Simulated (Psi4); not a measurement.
# Geometry relaxation of C₂H₄ClSi (part 1 of 4)

C₂H₄ClSi, multiplicity 2, computed with MP2/def2-SVPD, UHF (Psi4 1.11).

The run did not end well. The geometry comes from this level: PBE0-D4/def2-TZVP.

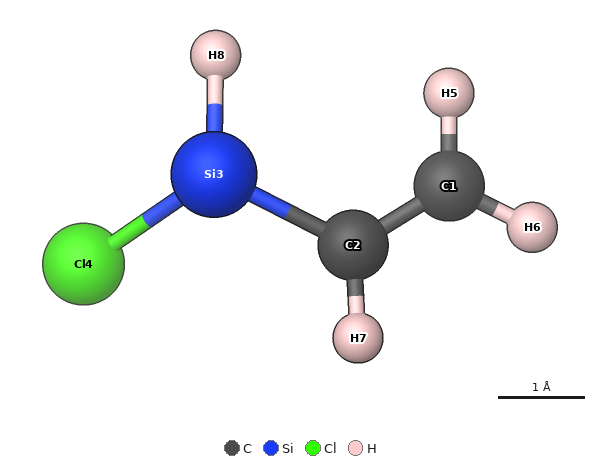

Fig. 1: The structure as given in the input (ball-and-stick view, seen on its broad side; atoms are numbered from 1 in the order of the input).

### Outcome

- outcome: not converged
- hardware: 1 thread of Intel Xeon (Granite Rapids), 32 GiB of memory available, shared host
- wall time: 7.7 min
- peak memory: 0.77 GiB

The run did not converge: “Could not converge SCF iterations in 100 iterations.” Its last values are not results.

### Input (job.in)
```
memory 1600 mb

molecule mol {
  0 2
  C      1.22265280     1.94074873    -1.24665232
  C      1.18769287    -0.12604473     0.19917713
  Si    -1.70755653    -1.21433801     1.78975961
  Cl    -1.94944147    -5.09829211     1.77879920
  H     -0.48547064     3.00126303    -1.66409283
  H      2.95534269     2.65487623    -2.08342305
  H      2.95042940    -1.11682814     0.56994140
  H     -3.99922740    -0.14947734     0.55085517
  units bohr
  symmetry c1
}

set basis def2-SVPD
set reference uhf
set num_frozen_docc 12

optimize('mp2')
```

Launched with:
```bash
psi4 -n 1 job.in job.out
```

### Output
```
Psi4 1.11 release

gradient() will perform analytic gradient computation.
    For method 'MP2', SCF Algorithm Type (re)set to DISK_DF.

   => Loading Basis Set <=

    Name: DEF2-SVPD
    Role: ORBITAL
    Keyword: BASIS

         ---------------------------------------------------------
                                   SCF
                              UHF Reference
                        1 Threads,   1525 MiB Core
         ---------------------------------------------------------

  ==> Geometry <==

    Molecular point group: c1
    Full point group: C1

    Geometry (in Bohr), charge = 0, multiplicity = 2:

       Center              X                  Y                   Z               Mass
    ------------   -----------------  -----------------  -----------------  -----------------
         C            2.163390552251     3.985815905006    -2.313487672863    12.000000000000
         C            2.128430622251     1.919022445006    -0.867658222863    12.000000000000
         SI          -0.766818777749     0.830729165006     0.722924257137    27.976926534650
         CL          -1.008703717749    -3.053224934994     0.711963847137    34.968852682000
         H            0.455267112251     5.046330205006    -2.730928182863     1.007825032230
         H            3.896080442251     4.699943405006    -3.150258402863     1.007825032230
         H            3.891167152251     0.928239035006    -0.496893952863     1.007825032230
         H           -3.058489647749     1.895589835006    -0.515980182863     1.007825032230

  Running in c1 symmetry.

  Rotational constants: A =      0.53975  B =      0.06948  C =      0.06405 [cm^-1]
  Rotational constants: A =  16181.18450  B =   2082.99428  C =   1920.09626 [MHz]
  Nuclear repulsion =  182.848461684770228

  Charge       = 0
  Multiplicity = 2
  Electrons    = 47
  Nalpha       = 24
  Nbeta        = 23

  ==> Algorithm <==

  SCF Algorithm Type is DISK_DF.
  DIIS enabled.
  MOM disabled.
  Fractional occupation disabled.
  Guess Type is SAD.
  Energy threshold   = 1.00e-10
  Density threshold  = 1.00e-10
  Integral threshold = 1.00e-12

  ==> Primary Basis <==

  Basis Set: DEF2-SVPD
    Blend: DEF2-SVPD
    Number of shells: 53
    Number of basis functions: 123
    Number of Cartesian functions: 131
    Spherical Harmonics?: true
    Max angular momentum: 2

   => Loading Basis Set <=

    Name: (DEF2-SVPD AUX)
    Role: JKFIT
    Keyword: DF_BASIS_SCF

  ==> Integral Setup <==

  ==> DiskDFJK: Density-Fitted J/K Matrices <==

    J tasked:                  Yes
    K tasked:                  Yes
    wK tasked:                  No
    Integrals threads:           1
    Memory [MiB]:             1144
    Algorithm:                Core
    Integral Cache:           SAVE
    Schwarz Cutoff:          1E-12
    Fitting Condition:       1E-10

   => Auxiliary Basis Set <=

  Basis Set: (DEF2-SVPD AUX)
    Blend: DEF2-UNIVERSAL-JKFIT
    Number of shells: 150
    Number of basis functions: 478
    Number of Cartesian functions: 568
    Spherical Harmonics?: true
    Max angular momentum: 4

  Minimum eigenvalue in the overlap matrix is 9.5637124035E-05.
  Reciprocal condition number of the overlap matrix is 1.0891307181E-05.
    Using symmetric orthogonalization.

  ==> Pre-Iterations <==

  SCF Guess: Superposition of Atomic Densities via on-the-fly atomic UHF (no occupation information).

   -------------------------
    Irrep   Nso     Nmo
   -------------------------
     A        123     123
   -------------------------
    Total     123     123
   -------------------------

  ==> Iterations <==

                           Total Energy        Delta E     RMS |[F,P]|

   @DF-UHF iter SAD:  -825.52099015810916   -8.25521e+02   0.00000e+00
   @DF-UHF iter   1:  -826.05851625551622   -5.37526e-01   3.24523e-03 ADIIS/DIIS
   @DF-UHF iter   2:  -826.16286734996481   -1.04351e-01   1.90496e-03 ADIIS/DIIS
   @DF-UHF iter   3:  -826.19975307690254   -3.68857e-02   4.29224e-04 ADIIS/DIIS
   @DF-UHF iter   4:  -826.20723648850264   -7.48341e-03   1.65288e-04 ADIIS/DIIS
   @DF-UHF iter   5:  -826.20850429035954   -1.26780e-03   7.65881e-05 DIIS
   @DF-UHF iter   6:  -826.20877142220172   -2.67132e-04   4.75189e-05 DIIS
   @DF-UHF iter   7:  -826.20888194215172   -1.10520e-04   3.57159e-05 DIIS
   @DF-UHF iter   8:  -826.20897412872068   -9.21866e-05   3.09540e-05 DIIS
   @DF-UHF iter   9:  -826.20907395677932   -9.98281e-05   2.68757e-05 DIIS
   @DF-UHF iter  10:  -826.20924247879941   -1.68522e-04   1.67734e-05 DIIS
   @DF-UHF iter  11:  -826.20930776784746   -6.52890e-05   5.38450e-06 DIIS
   @DF-UHF iter  12:  -826.20930958519853   -1.81735e-06   2.14904e-06 DIIS
   @DF-UHF iter  13:  -826.20930996353468   -3.78336e-07   7.95791e-07 DIIS
   @DF-UHF iter  14:  -826.20930998603683   -2.25021e-08   2.34759e-07 DIIS
   @DF-UHF iter  15:  -826.20930998816698   -2.13015e-09   8.38849e-08 DIIS
   @DF-UHF iter  16:  -826.20930998837889   -2.11912e-10   3.59600e-08 DIIS
   @DF-UHF iter  17:  -826.20930998844676   -6.78710e-11   1.32765e-08 DIIS
   @DF-UHF iter  18:  -826.20930998845415   -7.38964e-12   4.45276e-09 DIIS
   @DF-UHF iter  19:  -826.20930998845392    2.27374e-13   1.88801e-09 DIIS
   @DF-UHF iter  20:  -826.20930998845358    3.41061e-13   7.16987e-10 DIIS
   @DF-UHF iter  21:  -826.20930998845313    4.54747e-13   2.85693e-10 DIIS
   @DF-UHF iter  22:  -826.20930998845336   -2.27374e-13   1.07983e-10 DIIS
   @DF-UHF iter  23:  -826.20930998845279    5.68434e-13   4.65785e-11 DIIS
  Energy and wave function converged.

  ==> Post-Iterations <==

   @Spin Contamination Metric:   1.161806499E-01
   @S^2 Expected:                7.500000000E-01
   @S^2 Observed:                8.661806499E-01
   @S   Expected:                5.000000000E-01
   @S   Observed:                5.000000000E-01

    Orbital Energies [Eh]
    ---------------------

    Alpha Occupied:

       1A   -104.797614     2A    -68.806901     3A    -11.266728
       4A    -11.239608     5A    -10.559243     6A     -8.034364
       7A     -8.031810     8A     -8.031136     9A     -6.173421
      10A     -4.288639    11A     -4.281216    12A     -4.279708
      13A     -1.100246    14A     -1.048377    15A     -0.807107
      16A     -0.707631    17A     -0.639844    18A     -0.588178
      19A     -0.529092    20A     -0.498010    21A     -0.493450
      22A     -0.451024    23A     -0.420127    24A     -0.326726

    Alpha Virtual:

      25A      0.090496    26A      0.091567    27A      0.110687
      28A      0.117564    29A      0.130484    30A      0.140128
      31A      0.146398    32A      0.159514    33A      0.168283
      34A      0.188014    35A      0.216287    36A      0.226132
      37A      0.229491    38A      0.257164    39A      0.267787
      40A      0.273570    41A      0.286927    42A      0.301355
      43A      0.311847    44A      0.321999    45A      0.330371
      46A      0.338319    47A      0.353168    48A      0.374795
      49A      0.385482    50A      0.400047    51A      0.420480
      52A      0.425252    53A      0.435900    54A      0.447486
      55A      0.450535    56A      0.460926    57A      0.469673
      58A      0.480904    59A      0.506891    60A      0.524450
      61A      0.526290    62A      0.532538    63A      0.542042
      64A      0.553902    65A      0.570830    66A      0.574477
      67A      0.587879    68A      0.613844    69A      0.620219
      70A      0.683329    71A      0.726974    72A      0.738921
      73A      0.769711    74A      0.837707    75A      0.864029
      76A      0.912338    77A      0.930066    78A      0.959224
      79A      0.984848    80A      0.996881    81A      1.031248
      82A      1.056599    83A      1.084352    84A      1.151317
      85A      1.172047    86A      1.202122    87A      1.213059
      88A      1.233951    89A      1.244432    90A      1.256953
      91A      1.271539    92A      1.303810    93A      1.333609
      94A      1.378524    95A      1.397199    96A      1.423868
      97A      1.434323    98A      1.460041    99A      1.481062
     100A      1.592244   101A      1.711268   102A      1.717470
     103A      1.819483   104A      1.901787   105A      1.997104
     106A      2.021461   107A      2.061997   108A      2.085349
     109A      2.131456   110A      2.187133   111A      2.216041
     112A      2.276811   113A      2.389613   114A      2.453915
     115A      2.485358   116A      2.649383   117A      2.736788
     118A      2.777778   119A      2.809099   120A      3.169183
     121A      3.248412   122A      3.430767   123A      3.642128

    Beta Occupied:

       1A   -104.796759     2A    -68.800809     3A    -11.256301
       4A    -11.247136     5A    -10.558316     6A     -8.032952
       7A     -8.030670     8A     -8.029472     9A     -6.164049
      10A     -4.277313    11A     -4.275460    12A     -4.267596
      13A     -1.093082    14A     -1.040743    15A     -0.798229
      16A     -0.686292    17A     -0.629524    18A     -0.581375
      19A     -0.517043    20A     -0.494370    21A     -0.473677
      22A     -0.447753    23A     -0.407588

    Beta Virtual:

      24A      0.042712    25A      0.097230    26A      0.105852
      27A      0.120345    28A      0.127656    29A      0.135809
      30A      0.147278    31A      0.154828    32A      0.164482
      33A      0.178992    34A      0.195220    35A      0.218943
      36A      0.228787    37A      0.236462    38A      0.260965
      39A      0.272183    40A      0.277994    41A      0.302839
      42A      0.314671    43A      0.321258    44A      0.326417
      45A      0.340457    46A      0.350651    47A      0.361009
      48A      0.381564    49A      0.385103    50A      0.407921
      51A      0.423857    52A      0.429333    53A      0.441841
      54A      0.450581    55A      0.457726    56A      0.467048
      57A      0.472140    58A      0.486881    59A      0.515026
      60A      0.527791    61A      0.533472    62A      0.535292
      63A      0.551182    64A      0.556802    65A      0.572648
      66A      0.582415    67A      0.592318    68A      0.625410
      69A      0.631189    70A      0.689755    71A      0.732385
      72A      0.745390    73A      0.791109    74A      0.854859
      75A      0.887728    76A      0.918228    77A      0.946969
      78A      0.971980    79A      0.997775    80A      1.018978
      81A      1.036147    82A      1.063012    83A      1.088507
      84A      1.151572    85A      1.172730    86A      1.206807
      87A      1.217156    88A      1.240060    89A      1.249396
      90A      1.258525    91A      1.276643    92A      1.311431
      93A      1.336357    94A      1.382820    95A      1.399229
      96A      1.426260    97A      1.437424    98A      1.466622
      99A      1.482745   100A      1.593397   101A      1.719311
     102A      1.723519   103A      1.823347   104A      1.900177
     105A      2.004048   106A      2.024492   107A      2.065058
     108A      2.089381   109A      2.128632   110A      2.185306
     111A      2.229246   112A      2.266897   113A      2.386538
     114A      2.460022   115A      2.491396   116A      2.659925
     117A      2.732716   118A      2.779182   119A      2.812235
     120A      3.170148   121A      3.250740   122A      3.433128
     123A      3.644366

    Final Occupation by Irrep:
              A
    DOCC [    23 ]
    SOCC [     1 ]
    NA   [    24 ]
    NB   [    23 ]

  @DF-UHF Final Energy:  -826.20930998845279

   => Energetics <=

    Nuclear Repulsion Energy =            182.8484616847702284
    One-Electron Energy =               -1503.8088339678656666
    Two-Electron Energy =                 494.7510622946426224
    Total Energy =                       -826.2093099884527874

  UHF NO Occupations:
  HONO-2 :   22  A 1.9989187
  HONO-1 :   23  A 1.9431089
  HONO-0 :   24  A 1.0000000
  LUNO+0 :   25  A 0.0568911
  LUNO+1 :   26  A 0.0010813
  LUNO+2 :   27  A 0.0005964
  LUNO+3 :   28  A 0.0004385

Computation Completed

Properties will be evaluated at   0.000000,   0.000000,   0.000000 [a0]

Properties computed using the SCF density matrix

 Multipole Moments:

 ------------------------------------------------------------------------------------
     Multipole            Electronic (a.u.)      Nuclear  (a.u.)        Total (a.u.)
 ------------------------------------------------------------------------------------

 L = 1.  Multiply by 2.5417464519 to convert [e a0] to [Debye]
 Dipole X            :         -2.7301877            3.0515260            0.3213383
 Dipole Y            :         -6.9422892            7.7245170            0.7822278
 Dipole Z            :          3.5108969           -3.7566111           -0.2457142
 Magnitude           :                                                    0.8806328

 ------------------------------------------------------------------------------------

	total time  =          3 seconds =       0.05 minutes
  Constructing Basis Sets for DFOCC...

   => Loading Basis Set <=

    Name: (DEF2-SVPD AUX)
    Role: RIFIT
    Keyword: DF_BASIS_CC

  Module DFOCC Options:
  ----------------------------------------------------------------------------
  ACTIVE                        => (empty)
  BASIS_RELATIVISTIC            => (empty)
  BENCH                         => (empty)
  CC_DIIS_MAX_VECS              => (empty)
  CC_DIIS_MIN_VECS              => (empty)
  CC_LAMBDA                     => (empty)
  CC_MAXITER                    => (empty)
  CC_TYPE                       => (empty)
  CHOLESKY                      => (empty)
  CHOLESKY_TOLERANCE            => (empty)
  CI_TYPE                       => (empty)
  COMPUT_S2                     => (empty)
  CUBEPROP_BASIS_FUNCTIONS      => (empty)
  CUBEPROP_FILEPATH             => (empty)
  CUBEPROP_ISOCONTOUR_THRESHOLD => (empty)
  CUBEPROP_ORBITALS             => (empty)
  CUBEPROP_TASKS                => (empty)
  CUBIC_BASIS_TOLERANCE         => (empty)
  CUBIC_BLOCK_MAX_POINTS        => (empty)
  CUBIC_GRID_OVERAGE            => (empty)
  CUBIC_GRID_SPACING            => (empty)
  CUTOFF                        => (empty)
  DDX                           => (empty)
  DEBUG                         => (empty)
  DERTYPE                       => FIRST           !
  DF_BASIS_CC                   => (empty)
  DIE_IF_NOT_CONVERGED          => (empty)
  DKH_ORDER                     => (empty)
  DOCC                          => (empty)
  DO_DIIS                       => (empty)
  DO_LEVEL_SHIFT                => (empty)
  DO_SCS                        => FALSE           !
  DO_SOS                        => FALSE           !
  E3_SCALE                      => (empty)
  EKT_IP                        => (empty)
  EXTERNAL_POTENTIAL_SYMMETRY   => (empty)
  E_CONVERGENCE                 => 1e-08           !
  FREEZE_CORE                   => (empty)
  FREEZE_CORE_POLICY            => (empty)
  FROZEN_DOCC                   => (empty)
  FROZEN_UOCC                   => (empty)
  HESS_TYPE                     => (empty)
  INTEGRAL_CUTOFF               => (empty)
  INTEGRAL_PACKAGE              => (empty)
  LEVEL_SHIFT                   => (empty)
  LINEQ_SOLVER                  => (empty)
  LITERAL_CFOUR                 => (empty)
  LS_THC_BASIS_TOLERANCE        => (empty)
  LS_THC_DF                     => (empty)
  LS_THC_PRUNING_SCHEME         => (empty)
  LS_THC_RADIAL_POINTS          => (empty)
  LS_THC_SPHERICAL_POINTS       => (empty)
  LS_THC_S_EPSILON              => (empty)
  LS_THC_WEIGHTS_TOLERANCE      => (empty)
  MAT_NUM_COLUMN_PRINT          => (empty)
  MAX_MOGRAD_CONVERGENCE        => (empty)
  MAX_RADIAL_MOMENT             => (empty)
  MBIS_D_CONVERGENCE            => (empty)
  MBIS_MAXITER                  => (empty)
  MBIS_PRUNING_SCHEME           => (empty)
  MBIS_RADIAL_POINTS            => (empty)
  MBIS_SPHERICAL_POINTS         => (empty)
[... cut ...]
  FROZEN_DOCC                   => (empty)
  FROZEN_UOCC                   => (empty)
  HESS_TYPE                     => (empty)
  INTEGRAL_CUTOFF               => (empty)
  INTEGRAL_PACKAGE              => (empty)
  LEVEL_SHIFT                   => (empty)
  LINEQ_SOLVER                  => (empty)
  LITERAL_CFOUR                 => (empty)
  LS_THC_BASIS_TOLERANCE        => (empty)
  LS_THC_DF                     => (empty)
  LS_THC_PRUNING_SCHEME         => (empty)
  LS_THC_RADIAL_POINTS          => (empty)
  LS_THC_SPHERICAL_POINTS       => (empty)
  LS_THC_S_EPSILON              => (empty)
  LS_THC_WEIGHTS_TOLERANCE      => (empty)
  MAT_NUM_COLUMN_PRINT          => (empty)
  MAX_MOGRAD_CONVERGENCE        => (empty)
  MAX_RADIAL_MOMENT             => (empty)
  MBIS_D_CONVERGENCE            => (empty)
  MBIS_MAXITER                  => (empty)
  MBIS_PRUNING_SCHEME           => (empty)
  MBIS_RADIAL_POINTS            => (empty)
  MBIS_SPHERICAL_POINTS         => (empty)
  MOLDEN_WITH_VIRTUAL           => (empty)
  MOLDEN_WRITE                  => (empty)
  MO_DIIS_NUM_VECS              => (empty)
  MO_MAXITER                    => (empty)
  MO_STEP_MAX                   => (empty)
  MP2_AMP_TYPE                  => (empty)
  MP2_OS_SCALE                  => (empty)
  MP2_SOS_SCALE                 => (empty)
  MP2_SOS_SCALE2                => (empty)
  MP2_SS_SCALE                  => (empty)
  MP2_TYPE                      => (empty)
  MP_TYPE                       => (empty)
  NAT_ORBS                      => FALSE           !
  NUM_FROZEN_DOCC               => 12              !
  NUM_FROZEN_UOCC               => (empty)
  NUM_GPUS                      => (empty)
  OCC_ORBS_PRINT                => (empty)
  OEPROP                        => (empty)
  OO_SCALE                      => (empty)
  OPT_METHOD                    => (empty)
  ORBITAL_OPTIMIZER_PACKAGE     => (empty)
  ORB_OPT                       => FALSE           !
  ORB_RESP_SOLVER               => (empty)
  ORTH_TYPE                     => (empty)
  PARENT_SYMMETRY               => (empty)
  PCG_BETA_TYPE                 => (empty)
  PCG_CONVERGENCE               => (empty)
  PCG_MAXITER                   => (empty)
  PCM                           => (empty)
  PE                            => (empty)
  PPL_TYPE                      => (empty)
  PRINT                         => (empty)
  PRINT_NOONS                   => (empty)
  PROPERTIES                    => (empty)
  PROPERTIES_ORIGIN             => (empty)
  PUREAM                        => (empty)
  QCHF                          => (empty)
  QC_MODULE                     => (empty)
  RAS1                          => (empty)
  RAS2                          => (empty)
  RAS3                          => (empty)
  RAS4                          => (empty)
  READ_SCF_3INDEX               => (empty)
  REGULARIZATION                => (empty)
  REG_PARAM                     => (empty)
  RELATIVISTIC                  => (empty)
```
